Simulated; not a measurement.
# Molecular dynamics, with input and output: CH7Al2B (part 2 of 2)

CH7Al2B, SMILES [BH2][AlH][AlH][CH3]; UKS BLYP/6-31G*. The geometry comes from this level: PBE0-D4/def2-TZVP.

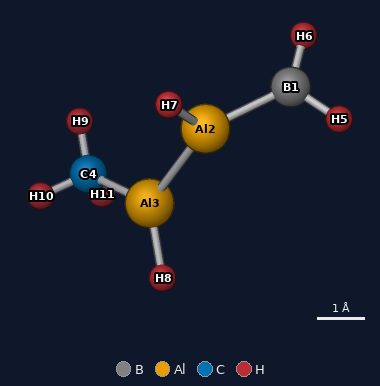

Figure 1. The geometry at step 31 of the log (ball-and-stick view, seen at a tilt; atoms are numbered from 1 in the order of the input).

Trajectory as extended XYZ, continued:
```
11
Properties=species:S:1:pos:R:3:forces:R:3 step=11 time_fs=5.5 energy=-15016.96681 temperature=171.8
B    -1.7961    2.3665   -0.1499   -1.0633   0.3818  -0.3543
Al    0.0695    1.5661   -0.5819    0.0853  -0.1065   0.1184
Al    0.5150   -0.9810   -0.6793   -0.0406   0.3671  -0.3462
C     1.0698   -2.0443    0.8687   -0.2886   0.1021   0.1699
H    -2.6101    2.5368   -1.1139    0.5961  -0.0674   1.0691
H    -2.1935    2.6388    0.9918    0.0510  -0.1394  -0.7048
H     1.2780    2.5898   -0.7637    0.2464   0.1572  -0.1044
H     0.3455   -1.7411   -2.0860   -0.0065  -0.1248  -0.0436
H     1.1481   -1.4484    1.8127    0.2261  -0.4859  -0.4579
H     2.0333   -2.5251    0.5644   -0.4418  -0.0625   0.5599
H     0.2477   -2.7954    0.9943    0.6357  -0.0215   0.0940
11
Properties=species:S:1:pos:R:3:forces:R:3 step=14 time_fs=7.0 energy=-15017.01153 temperature=209.6
B    -1.7936    2.3709   -0.1527   -0.4036   0.1620  -0.2519
Al    0.0664    1.5613   -0.5797    0.2707   0.0355   0.1378
Al    0.5122   -0.9808   -0.6794   -0.0285   0.3221  -0.4588
C     1.0747   -2.0393    0.8706   -0.3944  -0.1676  -0.9046
H    -2.5630    2.5265   -1.0949    0.0376   0.0660   0.4445
H    -2.1902    2.6509    0.9584   -0.1022  -0.0335  -0.2036
H     1.2900    2.5977   -0.7383    0.0987   0.0207  -0.0957
H     0.3441   -1.7413   -2.0977    0.0047  -0.0802   0.0695
H     1.1397   -1.4699    1.7830    0.3207   0.2408   0.6648
H     2.0314   -2.5029    0.5646   -0.1104  -0.2282   0.4471
H     0.2692   -2.7887    0.9769    0.3066  -0.3376   0.1508
11
Properties=species:S:1:pos:R:3:forces:R:3 step=17 time_fs=8.5 energy=-15016.95531 temperature=162.2
B    -1.7919    2.3756   -0.1560    0.5402  -0.1405   0.0651
Al    0.0636    1.5565   -0.5774    0.4546   0.1867   0.1630
Al    0.5094   -0.9803   -0.6799   -0.0106   0.2691  -0.5550
C     1.0789   -2.0345    0.8708   -0.4839  -0.2436  -1.6305
H    -2.5154    2.5177   -1.0670   -0.7538   0.2350  -0.5408
H    -2.1891    2.6624    0.9208   -0.2951   0.1160   0.4407
H     1.3042    2.6061   -0.7150   -0.0587  -0.1220  -0.0898
H     0.3428   -1.7432   -2.1079    0.0129  -0.0378   0.1698
H     1.1381   -1.4866    1.7673    0.3347   0.7772   1.4989
H     2.0272   -2.4857    0.5743    0.3295  -0.3995   0.2677
H     0.2972   -2.7892    0.9627   -0.0699  -0.6407   0.2110
11
Properties=species:S:1:pos:R:3:forces:R:3 step=19 time_fs=9.5 energy=-15016.91358 temperature=127.0
B    -1.7903    2.3786   -0.1582    1.0757  -0.3066   0.3193
Al    0.0618    1.5533   -0.5758    0.5613   0.2742   0.1813
Al    0.5076   -0.9799   -0.6804    0.0021   0.2335  -0.6018
C     1.0812   -2.0316    0.8695   -0.4973  -0.0499  -1.4447
H    -2.4916    2.5144   -1.0535   -1.2126   0.3274  -1.1503
H    -2.1916    2.6713    0.9001   -0.3947   0.1997   0.7820
H     1.3132    2.6104   -0.7005   -0.1502  -0.2029  -0.0894
H     0.3421   -1.7450   -2.1129    0.0158  -0.0157   0.2182
H     1.1411   -1.4892    1.7735    0.2748   0.7053   1.3731
H     2.0278   -2.4787    0.5843    0.5379  -0.4518   0.1674
H     0.3155   -2.7968    0.9556   -0.2129  -0.7132   0.2450
11
Properties=species:S:1:pos:R:3:forces:R:3 step=22 time_fs=11.0 energy=-15016.93676 temperature=146.7
B    -1.7860    2.3826   -0.1609    1.1771  -0.3377   0.4133
Al    0.0596    1.5488   -0.5732    0.6856   0.3671   0.2062
Al    0.5047   -0.9791   -0.6817    0.0201   0.1811  -0.6370
C     1.0839   -2.0272    0.8654   -0.3813   0.2700  -0.3771
H    -2.4780    2.5153   -1.0543   -1.3354   0.3509  -1.3685
H    -2.2025    2.6882    0.8833   -0.4062   0.2232   0.8935
H     1.3238    2.6131   -0.6804   -0.2490  -0.2864  -0.0941
H     0.3413   -1.7479   -2.1163    0.0160   0.0034   0.2532
H     1.1500   -1.4818    1.8051    0.1093   0.0941   0.3313
H     2.0382   -2.4761    0.6021    0.5206  -0.3550   0.1071
H     0.3394   -2.8206    0.9495   -0.1568  -0.5107   0.2721
11
Properties=species:S:1:pos:R:3:forces:R:3 step=25 time_fs=12.5 energy=-15017.00176 temperature=202.0
B    -1.7795    2.3860   -0.1628    0.3412  -0.0725   0.0819
Al    0.0580    1.5446   -0.5705    0.7567   0.4047   0.2231
Al    0.5019   -0.9781   -0.6834    0.0373   0.1292  -0.6209
C     1.0860   -2.0223    0.8607   -0.0932   0.1253   0.6765
H    -2.4918    2.5236   -1.0830   -0.7166   0.2286  -0.6332
H    -2.2218    2.7097    0.8849   -0.2217   0.0972   0.4893
H     1.3290    2.6096   -0.6623   -0.2895  -0.3148  -0.1035
H     0.3409   -1.7508   -2.1143    0.0114   0.0029   0.2392
H     1.1614   -1.4723    1.8439   -0.0654  -0.4892  -0.7312
H     2.0593   -2.4809    0.6223    0.1337  -0.0765   0.1210
H     0.3602   -2.8549    0.9493    0.1060  -0.0350   0.2578
11
Properties=species:S:1:pos:R:3:forces:R:3 step=28 time_fs=14.0 energy=-15016.99410 temperature=196.1
B    -1.7723    2.3892   -0.1646   -0.7614   0.3016  -0.2619
Al    0.0569    1.5407   -0.5677    0.7594   0.3878   0.2306
Al    0.4992   -0.9771   -0.6857    0.0578   0.0760  -0.5480
C     1.0880   -2.0173    0.8571    0.2545  -0.3884   1.2131
H    -2.5209    2.5367   -1.1251    0.0789   0.0667   0.3237
H    -2.2458    2.7332    0.8967    0.0594  -0.1012  -0.1149
H     1.3282    2.5995   -0.6464   -0.2640  -0.2846  -0.1150
H     0.3407   -1.7537   -2.1072    0.0023  -0.0171   0.1780
H     1.1714   -1.4728    1.8680   -0.1914  -0.7005  -1.2160
H     2.0832   -2.4874    0.6451   -0.3153   0.2261   0.1056
H     0.3832   -2.8900    0.9544    0.3198   0.4334   0.2048
11
Properties=species:S:1:pos:R:3:forces:R:3 step=31 time_fs=15.5 energy=-15016.94630 temperature=155.8
B    -1.7667    2.3930   -0.1668   -1.5587   0.5908  -0.4156
Al    0.0564    1.5371   -0.5646    0.6801   0.3246   0.2339
Al    0.4964   -0.9759   -0.6883    0.0861   0.0196  -0.4200
C     1.0903   -2.0130    0.8556    0.5095  -0.9221   1.1841
H    -2.5487    2.5514   -1.1608    0.6247  -0.0524   0.9469
H    -2.2686    2.7546    0.9063    0.3007  -0.2665  -0.5744
H     1.3218    2.5834   -0.6330   -0.1707  -0.1983  -0.1264
H     0.3405   -1.7570   -2.0964   -0.0109  -0.0531   0.0789
H     1.1774   -1.4877    1.8669   -0.2519  -0.5221  -1.0443
H     2.1006   -2.4891    0.6701   -0.5376   0.4103   0.0065
H     0.4128   -2.9162    0.9640    0.3286   0.6691   0.1304
11
Properties=species:S:1:pos:R:3:forces:R:3 step=33 time_fs=16.5 energy=-15016.93215 temperature=143.8
B    -1.7645    2.3962   -0.1688   -1.8350   0.6934  -0.4521
Al    0.0565    1.5348   -0.5624    0.5800   0.2642   0.2371
Al    0.4947   -0.9752   -0.6903    0.1098  -0.0207  -0.3104
C     1.0924   -2.0110    0.8559    0.5777  -1.1929   0.8361
H    -2.5605    2.5607   -1.1741    0.8097  -0.0981   1.1301
H    -2.2805    2.7659    0.9065    0.3984  -0.3278  -0.7181
H     1.3154    2.5701   -0.6255   -0.0746  -0.1146  -0.1333
H     0.3403   -1.7597   -2.0881   -0.0212  -0.0822   0.0009
H     1.1784   -1.5041    1.8534   -0.2534  -0.2049  -0.5702
H     2.1061   -2.4856    0.6870   -0.4982   0.4371  -0.0997
H     0.4365   -2.9260    0.9721    0.2069   0.6466   0.0796
11
Properties=species:S:1:pos:R:3:forces:R:3 step=36 time_fs=18.0 energy=-15016.93554 temperature=146.8
B    -1.7644    2.4021   -0.1725   -1.8595   0.6944  -0.4732
Al    0.0568    1.5316   -0.5590    0.3717   0.1636   0.2462
Al    0.4921   -0.9740   -0.6935    0.1484  -0.0870  -0.1315
C     1.0964   -2.0098    0.8573    0.5115  -1.3852  -0.0753
H    -2.5636    2.5729   -1.1739    0.8392  -0.1167   1.0901
H    -2.2912    2.7770    0.8939    0.4267  -0.3301  -0.6611
H     1.3047    2.5485   -0.6167    0.1028   0.0335  -0.1416
H     0.3395   -1.7654   -2.0758   -0.0362  -0.1243  -0.1134
H     1.1756   -1.5310    1.8253   -0.2097   0.4648   0.5256
H     2.1062   -2.4727    0.7101   -0.1690   0.3401  -0.2824
H     0.4751   -2.9298    0.9855   -0.1258   0.3469   0.0167
11
Properties=species:S:1:pos:R:3:forces:R:3 step=39 time_fs=19.5 energy=-15016.94745 temperature=157.5
B    -1.7679    2.4095   -0.1772   -1.4060   0.5061  -0.4408
Al    0.0575    1.5285   -0.5554    0.1332   0.0814   0.2588
Al    0.4896   -0.9730   -0.6968    0.1814  -0.1642   0.0256
C     1.1012   -2.0111    0.8586    0.3203  -1.1370  -0.7784
H    -2.5491    2.5827   -1.1508    0.5657  -0.0693   0.6699
H    -2.2930    2.7811    0.8676    0.3081  -0.2238  -0.2875
H     1.2962    2.5275   -0.6110    0.2805   0.1763  -0.1458
H     0.3380   -1.7738   -2.0660   -0.0475  -0.1496  -0.1972
H     1.1682   -1.5482    1.8081   -0.1683   0.9728   1.3460
H     2.1029   -2.4527    0.7273    0.3437   0.1470  -0.4309
H     0.5109   -2.9263    0.9993   -0.5111  -0.1397  -0.0197
11
Properties=species:S:1:pos:R:3:forces:R:3 step=42 time_fs=21.0 energy=-15016.97529 temperature=181.4
B    -1.7742    2.4178   -0.1827   -0.4926   0.1496  -0.2432
Al    0.0583    1.5255   -0.5516   -0.0700   0.0553   0.2673
Al    0.4872   -0.9721   -0.7001    0.1999  -0.2595   0.1218
C     1.1067   -2.0143    0.8587    0.1443  -0.4451  -0.4044
H    -2.5229    2.5911   -1.1139   -0.0311   0.0560  -0.1516
H    -2.2883    2.7806    0.8355    0.0742  -0.0356   0.3182
H     1.2937    2.5102   -0.6084    0.4003   0.2693  -0.1438
H     0.3355   -1.7854   -2.0602   -0.0520  -0.1431  -0.2258
H     1.1571   -1.5456    1.8178   -0.1681   0.8452   0.9812
H     2.1067   -2.4293    0.7353    0.7139  -0.0028  -0.4736
H     0.5360   -2.9257    1.0127   -0.7188  -0.4892  -0.0462
11
Properties=species:S:1:pos:R:3:forces:R:3 step=44 time_fs=22.0 energy=-15016.97612 temperature=182.4
B    -1.7790    2.4235   -0.1867    0.2479  -0.1271   0.0176
Al    0.0588    1.5235   -0.5490   -0.1539   0.0825   0.2650
Al    0.4858   -0.9716   -0.7022    0.2035  -0.3371   0.1461
C     1.1105   -2.0170    0.8582    0.0795  -0.0248   0.2831
H    -2.5050    2.5973   -1.0899   -0.5429   0.1736  -0.8342
H    -2.2839    2.7795    0.8170   -0.0935   0.0945   0.7301
H     1.2967    2.5018   -0.6084    0.4225   0.2858  -0.1379
H     0.3331   -1.7948   -2.0591   -0.0505  -0.1175  -0.2095
H     1.1477   -1.5334    1.8366   -0.1576   0.4743   0.2440
H     2.1173   -2.4136    0.7351    0.7072  -0.0185  -0.4249
H     0.5444   -2.9306    1.0211   -0.6621  -0.4856  -0.0795
11
Properties=species:S:1:pos:R:3:forces:R:3 step=47 time_fs=23.5 energy=-15016.94392 temperature=155.9
B    -1.7857    2.4319   -0.1925    1.0396  -0.4130   0.4097
Al    0.0595    1.5206   -0.5448   -0.1777   0.1892   0.2429
Al    0.4837   -0.9710   -0.7053    0.2004  -0.4778   0.1369
C     1.1164   -2.0211    0.8582    0.0751   0.1875   1.1924
H    -2.4892    2.6099   -1.0706   -1.1022   0.3160  -1.5696
H    -2.2794    2.7799    0.8031   -0.2361   0.2006   1.0679
H     1.3086    2.4941   -0.6108    0.3559   0.2364  -0.1214
H     0.3288   -1.8109   -2.0610   -0.0422  -0.0507  -0.1398
H     1.1309   -1.5080    1.8671   -0.0866  -0.1130  -0.7952
H     2.1451   -2.3900    0.7274    0.2909   0.0656  -0.2595
H     0.5460   -2.9459    1.0322   -0.3170  -0.1409  -0.1642
11
Properties=species:S:1:pos:R:3:forces:R:3 step=50 time_fs=25.0 energy=-15016.96315 temperature=172.9
B    -1.7905    2.4395   -0.1976    0.8724  -0.3413   0.4019
Al    0.0600    1.5178   -0.5404   -0.0937   0.3480   0.1965
Al    0.4818   -0.9709   -0.7083    0.1943  -0.6423   0.1024
C     1.1224   -2.0248    0.8602    0.1214   0.0635   1.5065
H    -2.4957    2.6291   -1.0834   -0.9306   0.2837  -1.3361
H    -2.2796    2.7843    0.8113   -0.1612   0.1349   0.8502
H     1.3280    2.4914   -0.6158    0.1934   0.1209  -0.0964
H     0.3235   -1.8282   -2.0658   -0.0294   0.0375  -0.0401
H     1.1123   -1.4845    1.8813    0.0251  -0.4667  -1.2786
H     2.1788   -2.3651    0.7143   -0.3095   0.1561  -0.0533
H     0.5409   -2.9642    1.0397    0.1178   0.3058  -0.2530
```

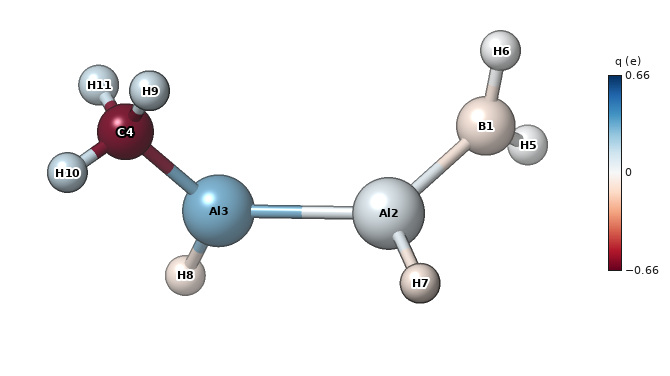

Figure 2. Mulliken charges, as the colour of each atom (ball-and-stick view, seen on its broad side; atoms are numbered from 1 in the order of the input). By element: B −0.09, Al +0.08 to +0.33, C −0.63 and H −0.09 to +0.15 e.

This output came from the following input.

The input:
```yaml
crystal:
  periodic: [false, false, false]
  atoms:
    - {symbol: B, position_ang: [-1.824203, 2.357258, -0.145000]}
    - {symbol: Al, position_ang: [0.080813, 1.582881, -0.589215]}
    - {symbol: Al, position_ang: [0.524955, -0.979309, -0.680762]}
    - {symbol: C, position_ang: [1.048534, -2.059520, 0.870242]}
    - {symbol: H, position_ang: [-2.658876, 2.555598, -0.986010]}
    - {symbol: H, position_ang: [-2.191782, 2.568496, 0.979378]}
    - {symbol: H, position_ang: [1.286898, 2.597756, -0.875406]}
    - {symbol: H, position_ang: [0.347705, -1.766442, -2.063484]}
    - {symbol: H, position_ang: [1.204756, -1.487620, 1.786870]}
    - {symbol: H, position_ang: [1.968772, -2.612971, 0.652764]}
    - {symbol: H, position_ang: [0.277827, -2.813125, 1.071221]}
basis:
  gaussian: {orbitals: "6-31G*"}
magnetization: {spin_polarized: true, initial_magnetization: 0}
hamiltonian: {xc: {name: BLYP}}
md: {timestep: 0.5 fs, n_steps: 50, ensemble: nvt_nose_hoover, temperature: 300, initial_velocities: maxwell_boltzmann, seed: 958}
```

Launched with:
```bash
dft run in.yaml --threads 2 --pin off --events-out ev --progress --plain --max-ram 4352MiB
```

Key numbers:

- outcome: finished
- mean temperature over the second half: 168 K
- trajectory: 50 steps, 25 fs
- ensemble: nvt_nose_hoover
- temperature in the input: 300 K
- time step: 0.5 fs
- potential energy (last step): −15016.9636 eV
- SCF solution under orbital rotations (last step): stable
- largest force (length of the vector) (last step): 1.653 eV/Å
- dipole moment (last step): 0.60 D
- hardware: 2 threads of Arm Neoverse V1, 23 GiB of memory available, shared host
- wall time: 2.1 min (CPU time 4.2 min)
- peak memory: 0.45 GiB

Notes:

So short a trajectory is not equilibrated. The mean temperature stays far from the 300 K of the thermostat over the second half: the run isn't equilibrated.
